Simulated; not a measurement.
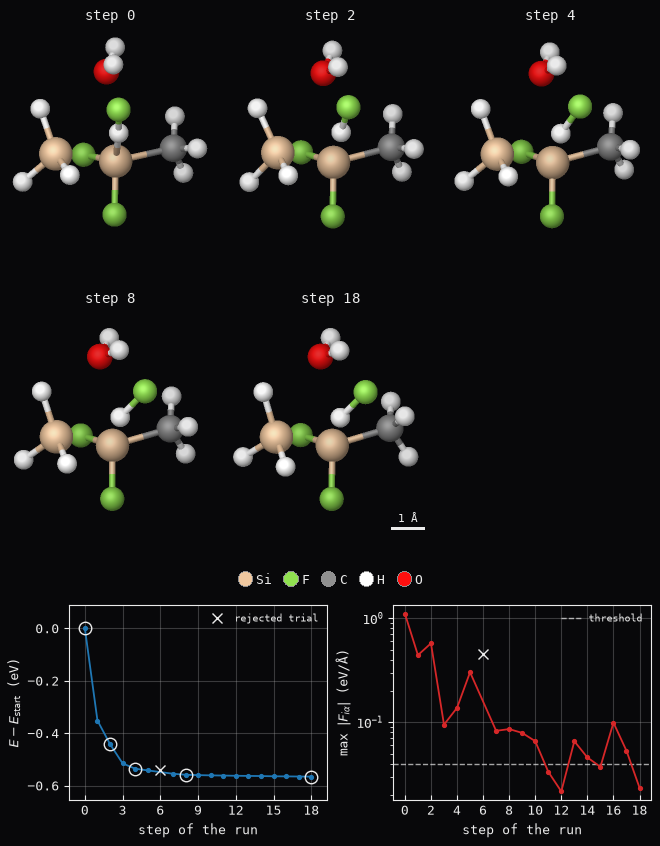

Frames of a constrained relaxation of CH9F3OSi2, marked on the history of the run. Style: ball-and-stick. Shown from a free direction.

The reaction that was planned forms Si1–O7, H6–F9, Si2–H8 and breaks Si1–Si2, H6–O7, H8–F9 (atoms numbered from 1 in input order).

Level of theory: RKS PBE0-D4/def2-SVP.

Input file:
```yaml
crystal:
  periodic: [false, false, false]
  atoms:
    - {symbol: Si, position_ang: [-0.290500, 0.821000, -0.365100]}
    - {symbol: Si, position_ang: [1.324800, -0.657500, -1.620700]}
    - {symbol: F, position_ang: [-1.565800, 0.461000, -1.280200]}
    - {symbol: F, position_ang: [0.169200, 2.156800, -1.167900]}
    - {symbol: C, position_ang: [-0.981100, 1.502200, 1.267300]}
    - {symbol: H, position_ang: [-0.076900, -1.898600, 1.107800]}
    - {symbol: O, position_ang: [-0.906400, -1.614500, 0.707300]}
    - {symbol: H, position_ang: [0.945100, -0.188400, 0.313800]}
    - {symbol: F, position_ang: [1.796700, -1.025700, 0.782800]}
    - {symbol: H, position_ang: [2.680800, -0.184900, -1.404300]}
    - {symbol: H, position_ang: [1.003900, -2.047800, -1.370000]}
    - {symbol: H, position_ang: [0.909500, -0.295400, -2.983600]}
    - {symbol: H, position_ang: [-1.696600, 0.820600, 1.713400]}
    - {symbol: H, position_ang: [-1.488100, 2.445600, 1.081000]}
    - {symbol: H, position_ang: [-0.197900, 1.687100, 1.996100]}
    - {symbol: H, position_ang: [-1.626800, -1.981400, 1.222300]}
basis:
  gaussian: {orbitals: def2-SVP}
hamiltonian: {xc: pbe0, dispersion: d4}
relax: {f_tol: 0.04, max_steps: 150, escape_saddle: false, constraints: [{distance: [0, 6]}, {distance: [5, 8]}, {distance: [1, 7]}, {distance: [0, 1]}, {distance: [5, 6]}, {distance: [7, 8]}]}
```

Run as
```bash
dft run in.yaml --threads 4 --pin off --events-out ev --progress --plain --max-ram 46080MiB --backend cuda --devices 0, --max-vram 37GiB
```

### What happens along the run?

The largest move after the best rigid fit is that of F9, 0.86 Å. Largest moves by element: F 0.86 Å, H 0.66 Å, C 0.21 Å, O 0.19 Å, Si 0.18 Å. Some distances before and after: Si2–F9 2.477 → 3.093 Å, Si1–H8 1.734 → 2.000 Å, Si1–C5 1.899 → 1.850 Å, Si2–H10 1.452 → 1.488 Å. Bond angles that change, for instance: F3–Si1–F4 97.3° → 104.5°, H10–Si2–H11 119.6° → 112.9°, F3–Si1–C5 106.3° → 112.1°. Among other motions, groups turn about Si1–C5 by about 20°. The energy falls by 0.565 eV in 17 accepted moves (18 points after the start). Largest force component left free by the constraints: 1.1 eV/Å at the start, 0.023 eV/Å at the end. The line search rejected the trial step at point 6 of the run, counted from 0. The forces were under the threshold at step 11 (counted from 0), but the run went on from there. The run took about 29 s of wall time on a shared GPU. From step 0 to 2: F9 moves most (0.31 Å), energy −0.441 eV. From step 2 to 4: F9 moves most (0.40 Å), energy −0.094 eV. From step 4 to 8: H15 moves most (0.20 Å), energy −0.023 eV. From step 8 to 18: H15 moves most (0.34 Å), energy −0.007 eV.

```csv
step,"E − E(0), eV","largest force component, eV/Å",note
0,0.0000,1.1100,
1,-0.3515,0.4426,
2,-0.4414,0.5751,
3,-0.5148,0.0949,
4,-0.5353,0.1378,
5,-0.5417,0.3031,
6,-0.5407,0.4575,rejected
7,-0.5543,0.0828,
8,-0.5584,0.0860,
9,-0.5596,0.0790,
10,-0.5606,0.0658,
11,-0.5613,0.0334,
12,-0.5622,0.0216,
13,-0.5627,0.0658,
14,-0.5632,0.0459,
15,-0.5641,0.0373,
16,-0.5645,0.0993,
17,-0.5650,0.0532,
18,-0.5654,0.0235,
```

Hardware: one NVIDIA H100 GPU, with 4 threads of AMD EPYC 7R13. The host and GPU were shared, and the program was a development build.
